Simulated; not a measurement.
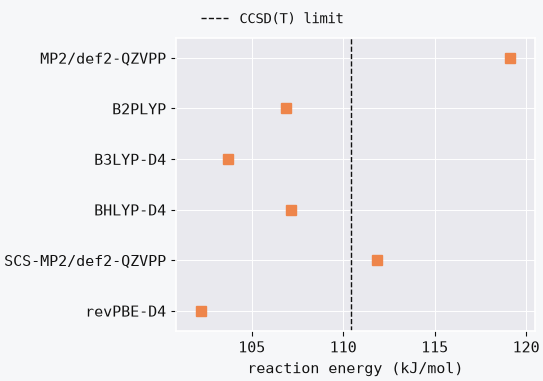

Electronic reaction energy of CH₈B₂Si (BC(B)[SiH3]) + C₂H₇BO (CB(C)O) → CH₇BOSi (CB(O)[SiH3]) + C₂H₈B₂ (BC(B)C) (SMILES in brackets) at several levels (functionals in def2-TZVPP unless a basis is named), isolated molecules at PBE0-D4 triple-zeta geometries, minima by their frequencies, no zero-point or thermal terms. The line is frozen-core CCSD(T) at the basis limit (MP2 extrapolated from triple and quadruple zeta, plus CCSD(T) less MP2 in a smaller set). B2PLYP holds a correlation term that converges slowly with the basis, so part of the distance to the limit is basis error. No dispersion term is added to B2PLYP. The distance of MP2/def2-QZVPP and SCS-MP2/def2-QZVPP to the limit includes basis error.

> Which level comes closest to the line (CCSD(T) limit), and which misses most?

Closest SCS-MP2/def2-QZVPP (111.9 kJ/mol), against 110.4 kJ/mol; farthest MP2/def2-QZVPP (119.1 kJ/mol).

> What range do the values span, the line included?

From 102.2 kJ/mol (revPBE-D4) to 119.1 kJ/mol (MP2/def2-QZVPP).
